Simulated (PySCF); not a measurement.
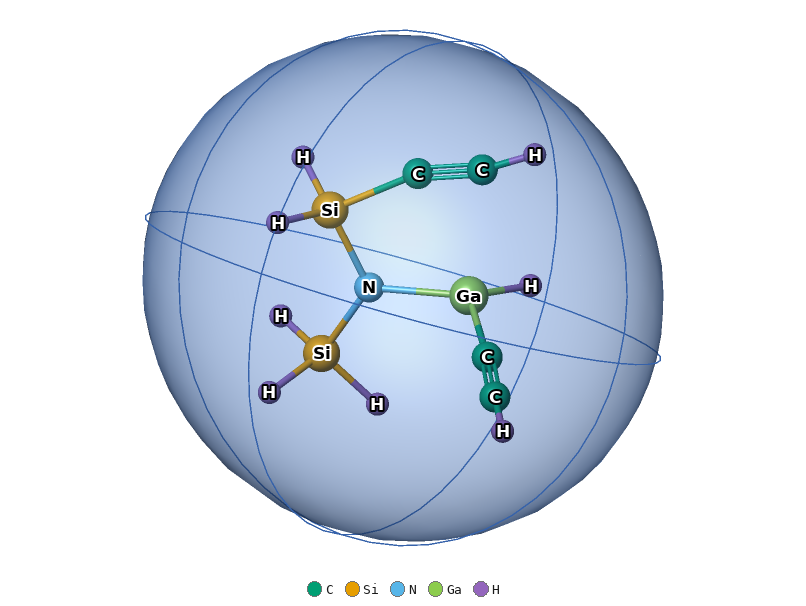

The ellipsoid shows the static dipole polarisability: its half-axes are proportional to the principal values. Computed geometry: GFN2-xTB optimisation. No frequency run is at hand to confirm it as a minimum. Level of theory: CAM-B3LYP/def2-SVPD (PySCF 2.14.0).

**Give the principal values, the mean and the anisotropy.**

Principal values 109.0, 123.0, 139.3 bohr³; mean 123.8 bohr³ (18.34 Å³); anisotropy 26.3 bohr³, so the longest axis is 1.28 times the shortest.

The geometry is semi-empirical. Around Ga, Si such bond lengths and angles can be off by a tenth of an ångström or more and by several degrees, and values that hang on the shape move with them.

Run time: the TDDFT CAM-B3LYP/def2-SVPD run behind this (16 atoms in its input) needed 55 s on one thread of Intel Xeon 6975P-C, with a peak memory of 1.2 GiB. The host was shared with other jobs, which can slow a run.
